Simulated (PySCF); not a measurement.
# C3H3Cl2FGe: core binding energies at several levels of theory

Aim: compute the core binding energies of C3H3Cl2FGe (`FC(Cl)(Cl)C#[C][GeH3]`) at several levels, and see how far they spread and what each costs.

Programs: PySCF 2.14.0, with density-fitted response routines of our own. Each step states its level of theory. These are calculated values for one molecule in the gas phase, unless marked as measured. Atoms count from 0, in the outputs and in this text.

### Step 1. The starting structure

10 atoms, charge 0, multiplicity 1; geometry from: PBE0-D3(BJ)/def2-SVP.

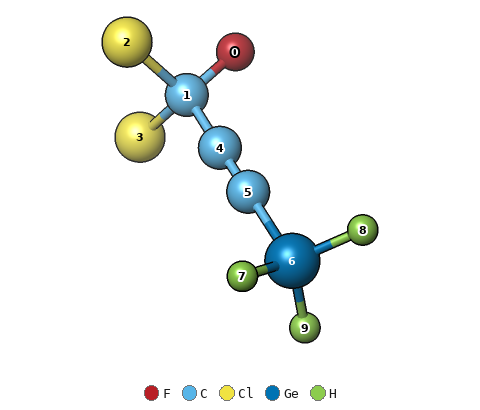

As it starts; fluorine red, carbon blue, chlorine yellow, germanium blue, hydrogen green, atoms numbered; sticks join atoms by distance.

### Step 2. Core-electron binding energies: SCAN, X2C

Job settings and geometry (Å):

```
{"job": {"kind": "xps"}, "charge": 0, "multiplicity": 1}
F      2.701566    -0.953881    -0.850855
C      2.219706    -0.045570     0.008041
Cl     2.805530    -0.462427     1.639511
Cl     2.852409     1.552186    -0.465779
C      0.766538    -0.030149    -0.009715
C     -0.448861    -0.025945    -0.035112
Ge    -2.355759    -0.016492    -0.070098
H     -2.853127     0.292582     1.347145
H     -2.827730    -1.402535    -0.525661
H     -2.809593     1.065686    -1.057252
```

Method: delta-SCF UKS SCAN, pcX-2 on the ionised atom, pcseg-1 elsewhere, spin-free X2C.

The run is started by

```console
$ OMP_NUM_THREADS=1 python probes_run.py task.json out
```

This one command runs all jobs of the session in turn.

The log of the run:

```text
ground state, core basis on atom 0 (F), 165 functions
  cycle   1  E = -3232.76118979  |g| = 7.62e-01
  cycle   2  E = -3232.43328945  |g| = 1.51e+00
  cycle   3  E = -3232.84752755  |g| = 3.20e-01
  cycle   4  E = -3232.87220310  |g| = 1.28e-01
  cycle   5  E = -3232.87616749  |g| = 3.48e-02
  cycle   6  E = -3232.87643833  |g| = 8.83e-03
  cycle   7  E = -3232.87645809  |g| = 2.45e-03
  cycle   8  E = -3232.87646054  |g| = 1.18e-03
  cycle   9  E = -3232.87646033  |g| = 5.23e-04
  cycle  10  E = -3232.87646078  |g| = 5.07e-05
  E(ground) = -3233.01777210 Eh
hole in F 1s of atom 0
  cycle   1  E = -3206.47317195  |g| = 2.58e+00
  cycle   2  E = -3205.12978416  |g| = 2.63e+00
  cycle   3  E = -3206.51320365  |g| = 1.23e+00
  cycle   4  E = -3207.02372516  |g| = 8.34e-01
  cycle   5  E = -3207.34742096  |g| = 2.61e-01
  cycle   6  E = -3207.37352535  |g| = 1.29e-01
  cycle   7  E = -3207.38300896  |g| = 2.77e-02
  cycle   8  E = -3207.38351931  |g| = 7.05e-03
  cycle   9  E = -3207.38355031  |g| = 2.41e-03
  cycle  10  E = -3207.38354985  |g| = 6.49e-04
  cycle  11  E = -3207.38355021  |g| = 3.04e-04
  E(ion) = -3207.52835047 Eh   <S^2> = 0.7578   hole on atom = 1.000   binding energy = 693.602 eV
ground state, core basis on atom 1 (C), 165 functions
  cycle   1  E = -3232.84051930  |g| = 1.13e-01
  cycle   2  E = -3232.83620659  |g| = 1.85e-01
  cycle   3  E = -3232.84164244  |g| = 3.83e-02
  cycle   4  E = -3232.84157169  |g| = 4.12e-02
  cycle   5  E = -3232.84200877  |g| = 1.82e-03
  cycle   6  E = -3232.84201265  |g| = 4.76e-04
  E(ground) = -3232.97962315 Eh
hole in C 1s of atom 1
  cycle   1  E = -3221.35672229  |g| = 1.52e+00
  cycle   2  E = -3212.92935961  |g| = 3.84e+00
  cycle   3  E = -3221.44152856  |g| = 8.74e-01
  cycle   4  E = -3221.54411270  |g| = 8.65e-01
  cycle   5  E = -3221.91920798  |g| = 1.81e-01
  cycle   6  E = -3221.93287091  |g| = 1.09e-01
  cycle   7  E = -3221.93744037  |g| = 3.83e-02
  cycle   8  E = -3221.93816504  |g| = 1.05e-02
  cycle   9  E = -3221.93824532  |g| = 4.95e-03
  cycle  10  E = -3221.93827882  |g| = 2.51e-03
  cycle  11  E = -3221.93830045  |g| = 1.53e-03
  cycle  12  E = -3221.93830522  |g| = 1.09e-03
  cycle  13  E = -3221.93831153  |g| = 8.30e-04
  cycle  14  E = -3221.93831364  |g| = 4.35e-04
  E(ion) = -3222.07099681 Eh   <S^2> = 0.7925   hole on atom = 1.000   binding energy = 296.839 eV
ground state, core basis on atom 2 (Cl), 176 functions
  cycle   1  E = -3233.01501994  |g| = 4.86e-01
  cycle   2  E = -3233.01510937  |g| = 5.17e-02
  cycle   3  E = -3233.01454312  |g| = 6.29e-02
  cycle   4  E = -3233.01500256  |g| = 3.77e-02
  cycle   5  E = -3233.01535525  |g| = 7.32e-03
  cycle   6  E = -3233.01536819  |g| = 1.74e-03
  cycle   7  E = -3233.01536975  |g| = 2.98e-04
  E(ground) = -3233.14133801 Eh
hole in Cl 1s of atom 2
  cycle   1  E = -3127.78853622  |g| = 5.47e+00
  cycle   2  E = -3126.87373492  |g| = 2.49e+00
  cycle   3  E = -3110.73885275  |g| = 3.40e+00
  cycle   4  E = -3128.86989220  |g| = 5.31e-01
  cycle   5  E = -3128.71204942  |g| = 7.87e-01
  cycle   6  E = -3129.02790677  |g| = 1.52e-01
  cycle   7  E = -3129.03908118  |g| = 5.88e-02
  cycle   8  E = -3129.04072862  |g| = 1.68e-02
  cycle   9  E = -3129.04084352  |g| = 1.15e-02
  cycle  10  E = -3129.04090049  |g| = 4.58e-03
  cycle  11  E = -3129.04091051  |g| = 1.24e-03
  cycle  12  E = -3129.04090964  |g| = 6.79e-04
  cycle  13  E = -3129.04091136  |g| = 3.58e-04
  E(ion) = -3129.17355507 Eh   <S^2> = 0.7533   hole on atom = 1.000   binding energy = 2829.107 eV
hole in Cl 2p of atom 2
  cycle   1  E = -3224.92320740  |g| = 1.70e+00
  cycle   2  E = -3223.52786721  |g| = 1.74e+00
  cycle   3  E = -3224.67315410  |g| = 1.07e+00
  cycle   4  E = -3225.28229401  |g| = 4.65e-01
  cycle   5  E = -3225.37688549  |g| = 1.77e-01
  cycle   6  E = -3225.38759254  |g| = 1.18e-01
  cycle   7  E = -3225.39548956  |g| = 2.26e-02
  cycle   8  E = -3225.39573622  |g| = 1.05e-02
  cycle   9  E = -3225.39579286  |g| = 3.53e-03
  cycle  10  E = -3225.39579657  |g| = 1.45e-03
  cycle  11  E = -3225.39580008  |g| = 5.57e-04
  cycle  12  E = -3225.39579999  |g| = 2.37e-04
  E(ion) = -3225.52906257 Eh   <S^2> = 0.7532   hole on atom = 1.001   binding energy = 207.141 eV
  2p3/2 = 206.535 eV   2p1/2 = 208.189 eV
ground state, core basis on atom 4 (C), 165 functions
  cycle   1  E = -3232.83580596  |g| = 6.06e-02
  cycle   2  E = -3232.83546528  |g| = 4.30e-02
  cycle   3  E = -3232.83524080  |g| = 5.28e-02
  cycle   4  E = -3232.83589613  |g| = 1.86e-02
  cycle   5  E = -3232.83599070  |g| = 2.30e-03
  cycle   6  E = -3232.83599172  |g| = 3.91e-04
  E(ground) = -3232.97679593 Eh
hole in C 1s of atom 4
  cycle   1  E = -3221.55207169  |g| = 1.52e+00
  cycle   2  E = -3218.97119441  |g| = 2.59e+00
  cycle   3  E = -3221.97489381  |g| = 4.92e-01
  cycle   4  E = -3222.00186615  |g| = 5.00e-01
  cycle   5  E = -3222.11730091  |g| = 2.13e-01
  cycle   6  E = -3222.13775684  |g| = 6.92e-02
  cycle   7  E = -3222.14017665  |g| = 2.22e-02
  cycle   8  E = -3222.14066811  |g| = 9.11e-03
  cycle   9  E = -3222.14089026  |g| = 6.14e-03
  cycle  10  E = -3222.14102033  |g| = 2.87e-03
  cycle  11  E = -3222.14102634  |g| = 2.58e-03
  cycle  12  E = -3222.14103021  |g| = 8.80e-04
  cycle  13  E = -3222.14102926  |g| = 2.15e-04
  E(ion) = -3222.27947161 Eh   <S^2> = 0.8487   hole on atom = 1.000   binding energy = 291.089 eV
ground state, core basis on atom 5 (C), 165 functions
  cycle   1  E = -3232.83598125  |g| = 6.21e-02
  cycle   2  E = -3232.83466314  |g| = 7.66e-02
  cycle   3  E = -3232.83523491  |g| = 5.99e-02
  cycle   4  E = -3232.83614715  |g| = 9.58e-03
  cycle   5  E = -3232.83617191  |g| = 1.41e-03
  cycle   6  E = -3232.83617302  |g| = 2.82e-04
  E(ground) = -3232.97610486 Eh
hole in C 1s of atom 5
  cycle   1  E = -3221.55520723  |g| = 1.51e+00
  cycle   2  E = -3217.39599170  |g| = 2.77e+00
  cycle   3  E = -3221.78060755  |g| = 7.50e-01
  cycle   4  E = -3221.86264692  |g| = 7.81e-01
  cycle   5  E = -3222.10962724  |g| = 2.89e-01
  cycle   6  E = -3222.14938461  |g| = 6.95e-02
  cycle   7  E = -3222.15110712  |g| = 3.66e-02
  cycle   8  E = -3222.15180493  |g| = 1.09e-02
  cycle   9  E = -3222.15204603  |g| = 7.21e-03
  cycle  10  E = -3222.15219111  |g| = 4.72e-03
  cycle  11  E = -3222.15222505  |g| = 3.29e-03
  cycle  12  E = -3222.15223554  |g| = 9.77e-04
  cycle  13  E = -3222.15223752  |g| = 3.29e-04
  E(ion) = -3222.29071374 Eh   <S^2> = 0.8529   hole on atom = 1.000   binding energy = 290.764 eV
```

It took 49 s on 1 thread of Arm Neoverse V1, shared host; peak memory 0.61 GiB.

Binding energies by hole, beside the orbital energy of the ground state; the difference holds orbital relaxation and, for a density functional, its self-interaction error:

```tsv
hole	stands for	environment	ΔSCF (eV; 2p as the shell's mean)	−ε (eV)	⟨S²⟩
F1s on F0	F0	fluorine on an sp3 carbon	693.60	668.1	0.758
C1s on C1	C1	propargylic fully substituted sp3 carbon bonded to 2 Cl and F	296.84	280.2	0.793
Cl1s on Cl2	Cl2, Cl3	chlorine bonded to C	2829.11	2764.3	0.753
Cl2p on Cl2	Cl2, Cl3	chlorine bonded to C	207.09	194.1	0.753
C1s on C4	C4	alkyne carbon	291.09	274.7	0.849
C1s on C5	C5	alkyne carbon	290.76 (doubtful)	274.6	0.853
```

Each hole run stands for the others of its class of like atoms.

Doubtful: the ion did not converge, its hole moved, or its ⟨S²⟩ is well above 0.75. Rows just under that mark are hardly safer.

With the spin-orbit splitting: Cl2 2p3/2 206.54, 2p1/2 208.19 eV. The table gives each 2p level as the mean over the whole 2p shell (two parts 2p3/2, one part 2p1/2), which differs a little from the single hole in the log.

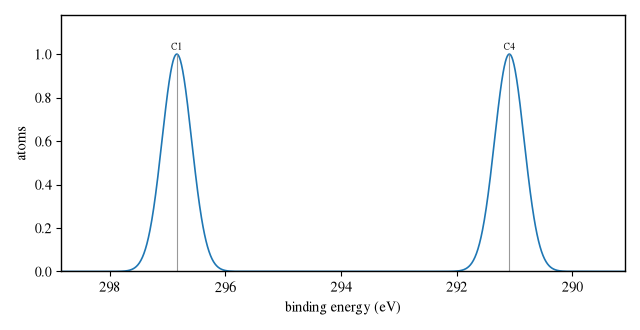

The C1s photoelectron lines, weighted by the number of atoms. Only 2 of the 3 C atoms are covered by sound results. Lines are broadened to a width of 0.60 eV (Gaussian).

### Step 3. X-ray photoelectron lines: B3LYP, X2C

The job, as its differences from that of step 2:

```diff
@@ -1,2 +1,2 @@
-{"job": {"kind": "xps"}, "charge": 0, "multiplicity": 1}
+{"job": {"kind": "xps", "xc": "B3LYP"}, "charge": 0, "multiplicity": 1}
 F      2.701566    -0.953881    -0.850855
```

With the program's defaults for keys left out, this is: delta-SCF UKS B3LYP, pcX-2 on the ionised atom, pcseg-1 elsewhere, spin-free X2C.

The log of the run:

```text
ground state, core basis on atom 0 (F), 165 functions
  cycle   1  E = -3232.85184553  |g| = 7.97e-01
  cycle   2  E = -3232.54499647  |g| = 1.50e+00
  cycle   3  E = -3232.96896926  |g| = 2.41e-01
  cycle   4  E = -3232.98169071  |g| = 1.04e-01
  cycle   5  E = -3232.98422442  |g| = 2.49e-02
  cycle   6  E = -3232.98438309  |g| = 4.34e-03
  cycle   7  E = -3232.98438927  |g| = 9.98e-04
  cycle   8  E = -3232.98438646  |g| = 3.00e-04
  E(ground) = -3232.98768348 Eh
hole in F 1s of atom 0
  cycle   1  E = -3206.59235654  |g| = 2.60e+00
  cycle   2  E = -3205.96800835  |g| = 2.43e+00
  cycle   3  E = -3207.09910892  |g| = 8.96e-01
  cycle   4  E = -3207.27475752  |g| = 6.87e-01
  cycle   5  E = -3207.49455782  |g| = 1.68e-01
  cycle   6  E = -3207.50673711  |g| = 6.38e-02
  cycle   7  E = -3207.50874411  |g| = 1.16e-02
  cycle   8  E = -3207.50882579  |g| = 2.57e-03
  cycle   9  E = -3207.50883120  |g| = 6.62e-04
  cycle  10  E = -3207.50883079  |g| = 1.73e-04
  E(ion) = -3207.51201176 Eh   <S^2> = 0.7553   hole on atom = 1.000   binding energy = 693.228 eV
ground state, core basis on atom 1 (C), 165 functions
  cycle   1  E = -3232.94084066  |g| = 9.14e-02
  cycle   2  E = -3232.93846566  |g| = 1.42e-01
  cycle   3  E = -3232.94181173  |g| = 2.43e-02
  cycle   4  E = -3232.94183166  |g| = 2.24e-02
  cycle   5  E = -3232.94195574  |g| = 6.14e-04
  cycle   6  E = -3232.94195522  |g| = 1.41e-04
  E(ground) = -3232.94519016 Eh
hole in C 1s of atom 1
  cycle   1  E = -3221.46252475  |g| = 1.52e+00
  cycle   2  E = -3213.84779064  |g| = 3.65e+00
  cycle   3  E = -3221.66259904  |g| = 7.63e-01
  cycle   4  E = -3221.77709426  |g| = 7.34e-01
  cycle   5  E = -3222.02756563  |g| = 1.46e-01
  cycle   6  E = -3222.03447848  |g| = 9.19e-02
  cycle   7  E = -3222.03787317  |g| = 2.06e-02
  cycle   8  E = -3222.03804372  |g| = 5.03e-03
  cycle   9  E = -3222.03805779  |g| = 1.57e-03
  cycle  10  E = -3222.03806022  |g| = 7.18e-04
  cycle  11  E = -3222.03806286  |g| = 2.86e-04
  E(ion) = -3222.04128836 Eh   <S^2> = 0.7668   hole on atom = 1.000   binding energy = 296.710 eV
ground state, core basis on atom 2 (Cl), 176 functions
  cycle   1  E = -3233.11894236  |g| = 2.65e-01
  cycle   2  E = -3233.11898569  |g| = 5.27e-02
  cycle   3  E = -3233.11870219  |g| = 5.44e-02
  cycle   4  E = -3233.11916748  |g| = 2.28e-02
  cycle   5  E = -3233.11928064  |g| = 6.50e-03
  cycle   6  E = -3233.11929114  |g| = 1.00e-03
  cycle   7  E = -3233.11929252  |g| = 1.29e-04
  E(ground) = -3233.12263959 Eh
hole in Cl 1s of atom 2
  cycle   1  E = -3127.98402956  |g| = 5.52e+00
  cycle   2  E = -3127.42496965  |g| = 2.44e+00
  cycle   3  E = -3118.63639916  |g| = 2.89e+00
  cycle   4  E = -3129.08937245  |g| = 4.91e-01
  cycle   5  E = -3129.06359972  |g| = 5.93e-01
  cycle   6  E = -3129.23253663  |g| = 1.16e-01
  cycle   7  E = -3129.23747732  |g| = 6.12e-02
  cycle   8  E = -3129.23914531  |g| = 1.33e-02
  cycle   9  E = -3129.23924947  |g| = 6.26e-03
  cycle  10  E = -3129.23927361  |g| = 2.58e-03
  cycle  11  E = -3129.23927791  |g| = 7.05e-04
  cycle  12  E = -3129.23927702  |g| = 2.77e-04
  E(ion) = -3129.24261410 Eh   <S^2> = 0.7514   hole on atom = 1.000   binding energy = 2826.719 eV
hole in Cl 2p of atom 2
  cycle   1  E = -3225.04855323  |g| = 1.66e+00
  cycle   2  E = -3224.16935574  |g| = 1.64e+00
  cycle   3  E = -3225.11416860  |g| = 8.33e-01
  cycle   4  E = -3225.45369391  |g| = 3.62e-01
  cycle   5  E = -3225.50845468  |g| = 1.36e-01
  cycle   6  E = -3225.51582461  |g| = 7.19e-02
  cycle   7  E = -3225.51841105  |g| = 1.27e-02
  cycle   8  E = -3225.51848469  |g| = 5.40e-03
  cycle   9  E = -3225.51850250  |g| = 1.42e-03
  cycle  10  E = -3225.51850198  |g| = 5.58e-04
  cycle  11  E = -3225.51850164  |g| = 2.02e-04
  E(ion) = -3225.52182291 Eh   <S^2> = 0.7536   hole on atom = 1.001   binding energy = 206.829 eV
  2p3/2 = 206.103 eV   2p1/2 = 207.762 eV
ground state, core basis on atom 4 (C), 165 functions
  cycle   1  E = -3232.93874696  |g| = 4.65e-02
  cycle   2  E = -3232.93839983  |g| = 4.46e-02
  cycle   3  E = -3232.93857952  |g| = 3.54e-02
  cycle   4  E = -3232.93887493  |g| = 8.35e-03
  cycle   5  E = -3232.93889107  |g| = 5.21e-04
  cycle   6  E = -3232.93889489  |g| = 8.11e-05
  E(ground) = -3232.94222835 Eh
hole in C 1s of atom 4
  cycle   1  E = -3221.66054900  |g| = 1.53e+00
  cycle   2  E = -3220.14043887  |g| = 2.24e+00
  cycle   3  E = -3222.11889401  |g| = 4.79e-01
  cycle   4  E = -3222.17934683  |g| = 3.61e-01
  cycle   5  E = -3222.23300657  |g| = 8.67e-02
  cycle   6  E = -3222.23716110  |g| = 2.96e-02
  cycle   7  E = -3222.23758969  |g| = 7.40e-03
  cycle   8  E = -3222.23766549  |g| = 3.47e-03
  cycle   9  E = -3222.23769712  |g| = 2.09e-03
  cycle  10  E = -3222.23770978  |g| = 1.27e-03
  cycle  11  E = -3222.23771383  |g| = 2.98e-04
  E(ion) = -3222.24097371 Eh   <S^2> = 0.7828   hole on atom = 1.000   binding energy = 291.196 eV
ground state, core basis on atom 5 (C), 165 functions
  cycle   1  E = -3232.93840340  |g| = 4.99e-02
  cycle   2  E = -3232.93723096  |g| = 7.47e-02
  cycle   3  E = -3232.93841378  |g| = 2.83e-02
  cycle   4  E = -3232.93860761  |g| = 4.26e-03
  cycle   5  E = -3232.93861004  |g| = 4.71e-04
  E(ground) = -3232.94170880 Eh
hole in C 1s of atom 5
  cycle   1  E = -3221.66488318  |g| = 1.52e+00
  cycle   2  E = -3219.77322291  |g| = 2.34e+00
  cycle   3  E = -3222.12917156  |g| = 4.37e-01
  cycle   4  E = -3222.21543573  |g| = 2.37e-01
  cycle   5  E = -3222.24160273  |g| = 1.34e-01
  cycle   6  E = -3222.24955306  |g| = 2.35e-02
  cycle   7  E = -3222.24981643  |g| = 1.60e-02
  cycle   8  E = -3222.24996346  |g| = 4.70e-03
  cycle   9  E = -3222.25000965  |g| = 2.84e-03
  cycle  10  E = -3222.25003245  |g| = 2.31e-03
  cycle  11  E = -3222.25003912  |g| = 4.79e-04
  E(ion) = -3222.25316895 Eh   <S^2> = 0.7872   hole on atom = 1.000   binding energy = 290.850 eV
```

Wall time 97 s (1 thread of Arm Neoverse V1, shared host); peak memory 0.68 GiB.

Binding energies by hole, beside the orbital energy of the ground state; the difference holds orbital relaxation and, for a density functional, its self-interaction error:

```tsv
hole	stands for	environment	ΔSCF (eV; 2p as the shell's mean)	−ε (eV)	⟨S²⟩
F1s on F0	F0	fluorine on an sp3 carbon	693.23	673.5	0.755
C1s on C1	C1	propargylic fully substituted sp3 carbon bonded to 2 Cl and F	296.71	283.5	0.767
Cl1s on Cl2	Cl2, Cl3	chlorine bonded to C	2826.72	2772.8	0.751
Cl2p on Cl2	Cl2, Cl3	chlorine bonded to C	206.66	196.9	0.754
C1s on C4	C4	alkyne carbon	291.20	278.0	0.783
C1s on C5	C5	alkyne carbon	290.85	277.9	0.787
```

Each hole run stands for the others of its class of like atoms.

With the spin-orbit splitting: Cl2 2p3/2 206.10, 2p1/2 207.76 eV. The table gives each 2p level as the mean over the whole 2p shell (two parts 2p3/2, one part 2p1/2), which differs a little from the single hole in the log.

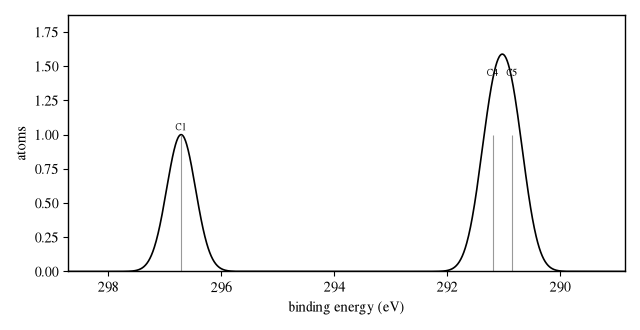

The C1s photoelectron lines, weighted by the number of atoms. Lines are broadened to a width of 0.60 eV (Gaussian).

(Part 1 of 4 ends here.)
